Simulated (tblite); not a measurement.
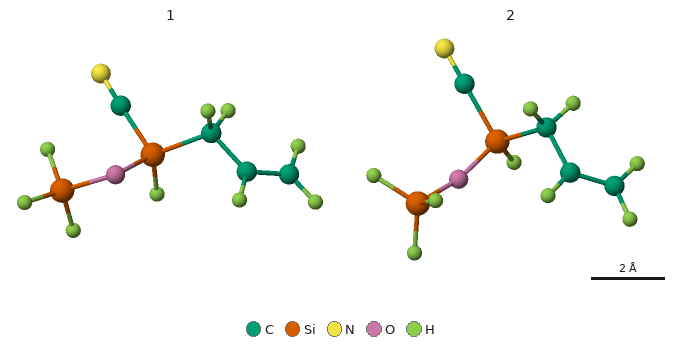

Two geometries of C$_{4}$H$_{9}$NOSi$_{2}$, drawn at one scale. One is the start of a relaxation, the other its converged end. A ball-and-stick model, seen at a tilt.

These are results of tblite 0.8.0, GFN2-xTB geometry optimisation, gas phase, not measurements. 

**Which geometry has the lower energy?**

Structure 2 is the relaxed one. An H atom moves most after the best rigid fit: 2.09 Å. By element the largest moves are H 2.09 Å, O 1.46 Å, Si 0.89 Å, N 0.70 Å, C 0.70 Å. Among the contacts that change: Si–Si 2.744 → 3.202 Å, O–Si 1.720 → 1.615 Å, O–Si 1.726 → 1.629 Å, C–Si 1.843 → 1.908 Å. Bond angles that change, for instance: Si–O–Si 105.6° → 161.6°, C–C–H 122.4° → 115.1°, H–Si–H 107.3° → 113.8°. Among other motions, groups turn about O–Si by about 120°, O–Si by about 115°, C–Si by about 20°. Over 175 geometry steps the energy falls by 0.977 eV.

Cost: the GFN2-xTB geometry optimisation behind this (17 atoms in its input) took 1.5 s of wall time on one thread of Arm Neoverse V1, with a peak memory of 0.18 GiB. The host was shared, so the time is rough.
